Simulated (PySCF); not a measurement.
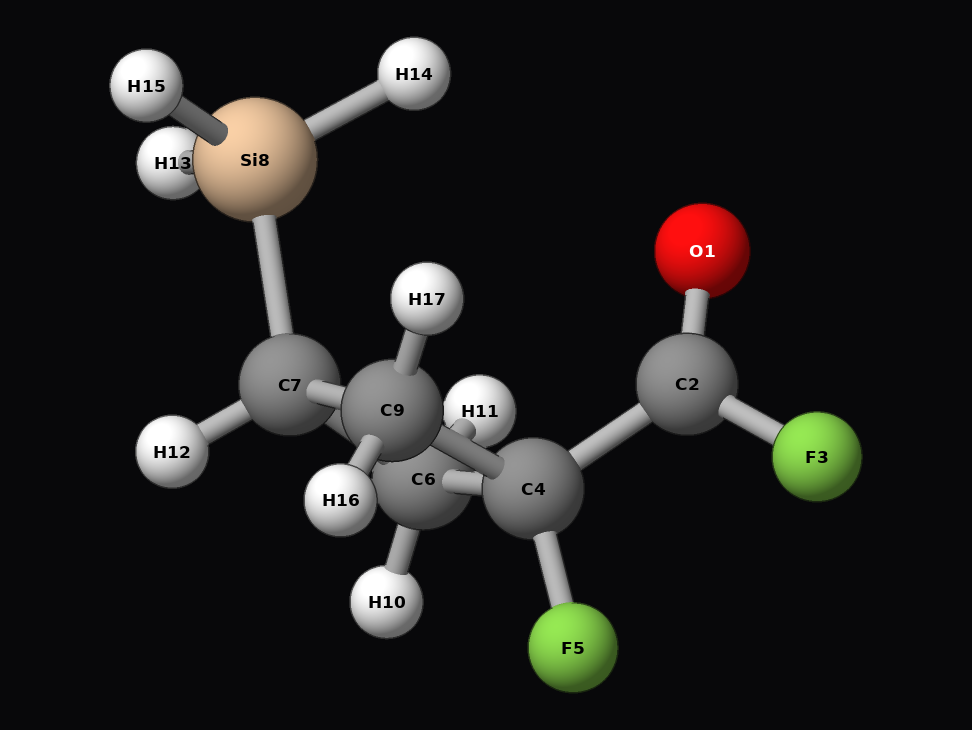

Geometry: an end point of a reaction path computed with GFN2-xTB. Properties computed with GIAO PBE0/pcSseg-1 NMR shielding, non-relativistic, gas phase (PySCF 2.14.0). Principal shieldings σ11 ≤ σ22 ≤ σ33, span Ω = σ33 − σ11, skew κ = 3(σiso − σ22)/Ω.

Which C atom has the most anisotropic shielding?

C2, with a span of 204 ppm.

Give the shielding tensors of the C atoms.

```
atom     σ11    σ22    σ33   σiso      Ω      κ
  C2  −108.5   47.2   95.5   11.4  203.9  −0.53
  C4    63.3   81.1  141.3   95.2   78.1   0.54
  C6   129.9  147.0  173.2  150.0   43.3   0.21
  C7   172.3  181.6  191.7  181.9   19.4   0.04
  C9   126.7  143.5  174.2  148.2   47.5   0.30
```

Shieldings and span in ppm.

The PBE0/pcSseg-1 NMR shielding run behind this (17 atoms in its input) took 87 s (wall time) on one thread (processor not recorded).
